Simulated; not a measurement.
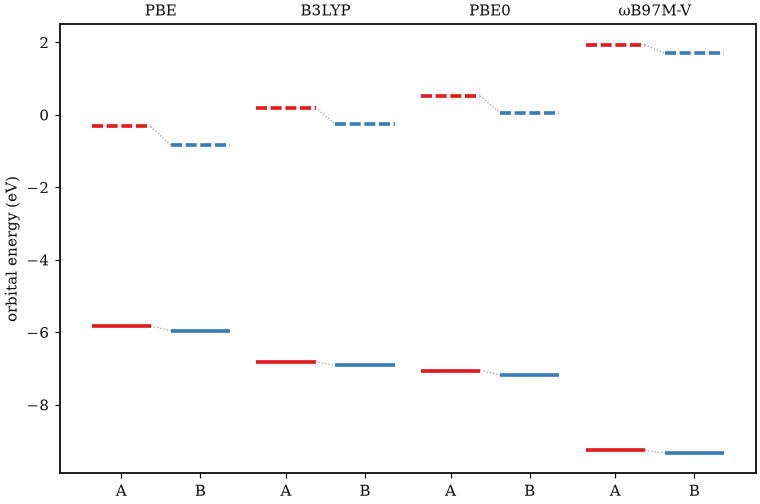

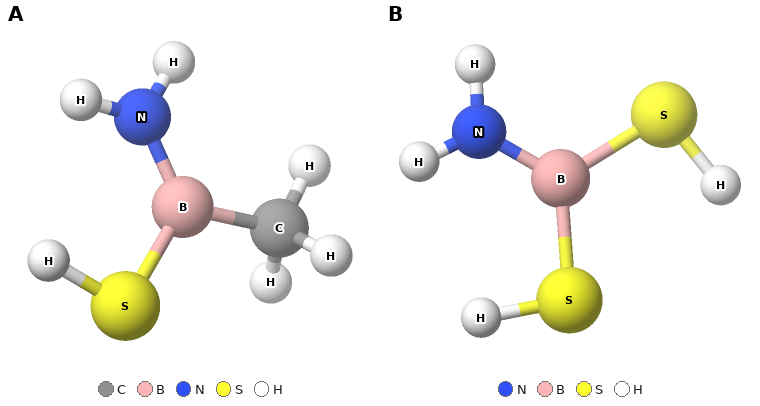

One change: A, CH₆BNS (SMILES CB(N)S), becomes B, BNH₄S₂ (SMILES NB(S)S). CH₃ on B is replaced by SH. HOMO (solid) and LUMO (dashed) computed in def2-TZVPP at PBE0-D4/def2-TZVP geometries, both minima by their frequencies, gas phase. Empty levels above zero depend strongly on the basis.

Q: What does the change do to HOMO and LUMO?

A: PBE: the HOMO falls by 0.13 eV, the LUMO falls by 0.52 eV, and the separation goes from 5.50 to 5.12 eV. B3LYP: the HOMO falls by 0.10 eV, the LUMO falls by 0.44 eV, and the separation goes from 7.00 to 6.67 eV. PBE0: the HOMO falls by 0.12 eV, the LUMO falls by 0.47 eV, and the separation goes from 7.58 to 7.22 eV. ωB97M-V: the HOMO falls by 0.07 eV, the LUMO falls by 0.23 eV, and the separation goes from 11.19 to 11.04 eV.

Q: Do the functionals agree on the effect?

A: They agree on the direction for both levels; the HOMO shift lies between −0.13 and −0.07 eV and the LUMO shift between −0.52 and −0.23 eV, while the separations themselves differ by up to 5.9 eV between functionals.
